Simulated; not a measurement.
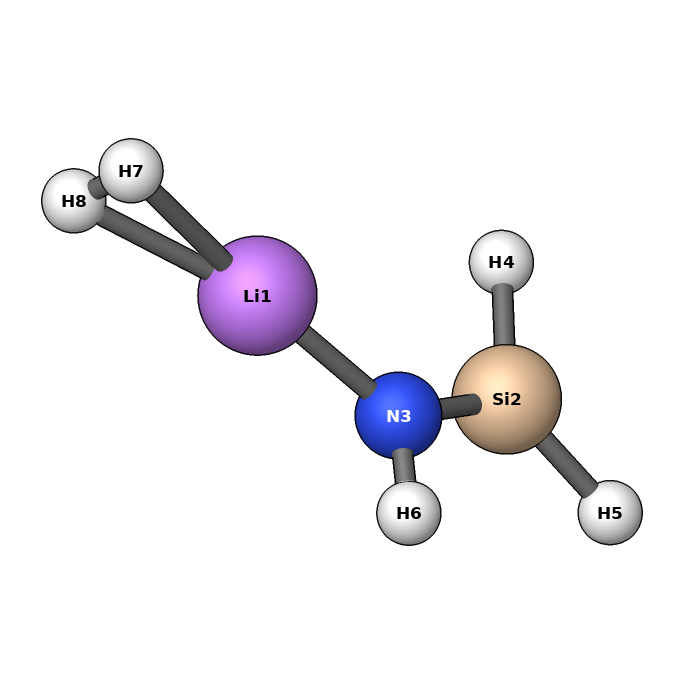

The questions are on Mulliken charges. State: charge +1, singlet. The computed structure is the end point of a PBE0-D4/def2-TZVP optimisation. No frequency run is at hand to confirm it as a minimum. Method: RKS PBE0-D4/def2-TZVP.

Give the Mulliken charges atom by atom.

```json
{"atom": "Li1", "value (e)": "0.80"}
{"atom": "Si2", "value (e)": "0.47"}
{"atom": "N3", "value (e)": "−0.81"}
{"atom": "H4", "value (e)": "0.08"}
{"atom": "H5", "value (e)": "0.08"}
{"atom": "H6", "value (e)": "0.28"}
{"atom": "H7", "value (e)": "0.05"}
{"atom": "H8", "value (e)": "0.05"}
```

Mulliken values depend strongly on the basis set and can even reverse the polarity of a bond.

The PBE0-D4/def2-TZVP run behind this (8 atoms in its input) needed 29 s of wall time on 2 threads of Arm Neoverse V1. The host was shared, so the time is rough. The program was a development build.
